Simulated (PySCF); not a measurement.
## CH₅F₂NZn: core-level calculation

- system: CH₅F₂NZn
- method: delta-SCF UKS SCAN, pcX-2 on the ionised atom, pcseg-1 elsewhere, spin-free X2C (PySCF 2.14.0)

Figures and captions count atoms from 1; the log counts them from 0 in places.

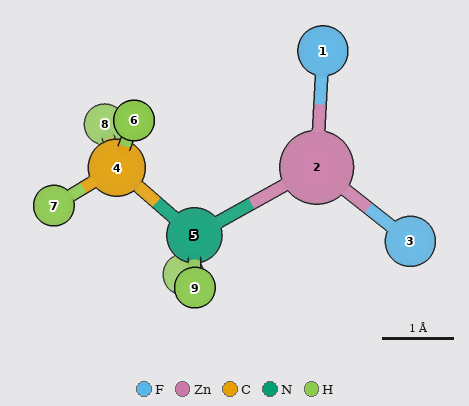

Fig. 1: The input geometry (ball-and-stick view, seen at a tilt; atoms are numbered from 1 in the order of the input). Sticks mark near contacts. Bond lengths as drawn: C–H 1.09 to 1.11 Å, C–N 1.49 Å, F–Zn 1.69 to 1.71 Å, H–N 0.99 to 1.02 Å and N–Zn 2.00 Å.

The input:
```
{"job": {"kind": "xps", "holes": 2}, "charge": 0, "multiplicity": 1, "parts": [{"atoms": "0-2", "charge": 0, "multiplicity": 1}, {"atoms": "3-9", "charge": 0, "multiplicity": 1}]}
F     -1.201236    -1.936564     1.532028
Zn    -1.494762    -0.468630     0.755283
F     -2.860786     0.520128     1.008335
C      1.114796    -0.428273    -0.414207
N     -0.106865     0.418118    -0.372594
H      1.369599    -0.782557     0.586321
H      1.962910     0.170681    -0.750182
H      0.948699    -1.318819    -1.059680
H      0.091026     1.354156    -0.019121
H     -0.416415     0.670672    -1.282309
```

The first line tells a small driver script what to run in PySCF; the rest is the geometry in Å.

Hardware: 1 CPU thread, shared host.

Launched with:
```bash
OMP_NUM_THREADS=1 python <driver script> task.json out
```

Output:
```
ground state, core basis on atom 0 (F), 143 functions
  cycle   1  E = -2087.80402119  |g| = 1.36e+00
  cycle   2  E = -2086.53495087  |g| = 3.03e+00
  cycle   3  E = -2088.05988866  |g| = 3.87e-01
  cycle   4  E = -2088.08140168  |g| = 2.02e-01
  cycle   5  E = -2088.08709423  |g| = 3.49e-02
  cycle   6  E = -2088.08724107  |g| = 2.48e-02
  cycle   7  E = -2088.08733475  |g| = 6.16e-03
  cycle   8  E = -2088.08734246  |g| = 1.69e-03
  cycle   9  E = -2088.08734446  |g| = 3.13e-04
  E(ground) = -2088.26791294 Eh
hole in F 1s of atom 0
  cycle   1  E = -2061.84253673  |g| = 2.59e+00
  cycle   2  E = -2061.87953637  |g| = 2.10e+00
  cycle   3  E = -2062.69908079  |g| = 3.57e-01
  cycle   4  E = -2062.66521242  |g| = 4.54e-01
  cycle   5  E = -2062.73470388  |g| = 4.74e-02
  cycle   6  E = -2062.73519094  |g| = 3.08e-02
  cycle   7  E = -2062.73554682  |g| = 2.84e-03
  cycle   8  E = -2062.73554904  |g| = 1.36e-03
  cycle   9  E = -2062.73555032  |g| = 7.01e-04
  cycle  10  E = -2062.73555086  |g| = 1.72e-04
  E(ion) = -2062.92446839 Eh   <S^2> = 0.7568   hole on atom = 1.000   binding energy = 689.630 eV
ground state, core basis on atom 4 (N), 143 functions
  cycle   1  E = -2088.05230905  |g| = 7.39e-02
  cycle   2  E = -2088.05228449  |g| = 2.35e-02
  cycle   3  E = -2088.05219427  |g| = 3.32e-02
  cycle   4  E = -2088.05237184  |g| = 3.66e-03
  cycle   5  E = -2088.05237510  |g| = 1.07e-03
  cycle   6  E = -2088.05237583  |g| = 1.33e-04
  E(ground) = -2088.22959926 Eh
hole in N 1s of atom 4
  cycle   1  E = -2072.38121937  |g| = 1.86e+00
  cycle   2  E = -2063.79041949  |g| = 3.98e+00
  cycle   3  E = -2072.44411820  |g| = 1.32e+00
  cycle   4  E = -2073.00722126  |g| = 4.24e-01
  cycle   5  E = -2073.05889160  |g| = 1.83e-01
  cycle   6  E = -2073.06656529  |g| = 9.53e-02
  cycle   7  E = -2073.06931312  |g| = 1.51e-02
  cycle   8  E = -2073.06935486  |g| = 1.23e-02
  cycle   9  E = -2073.06940513  |g| = 2.33e-03
  cycle  10  E = -2073.06940944  |g| = 8.28e-04
  cycle  11  E = -2073.06940877  |g| = 3.03e-04
  E(ion) = -2073.24627784 Eh   <S^2> = 0.7648   hole on atom = 1.000   binding energy = 407.717 eV
```

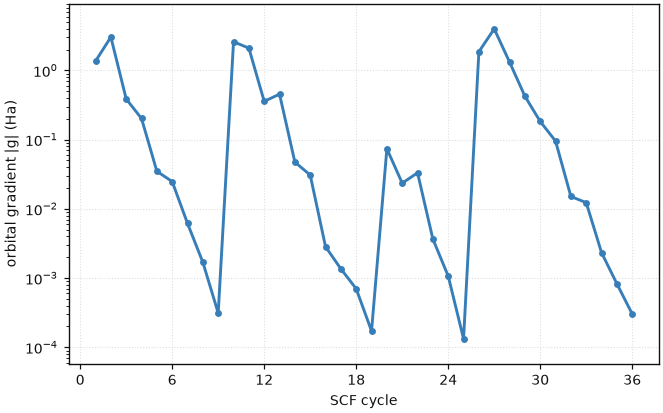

Fig. 2: Convergence of the self-consistent field: orbital gradient |g| against the SCF cycle. All cycles printed in the log are drawn one after another.

Summary:

- outcome: converged
- wall time: 12 s
- peak memory: 0.43 GiB

Hardware used: one thread of Arm Neoverse V2. The machine was shared with other jobs.
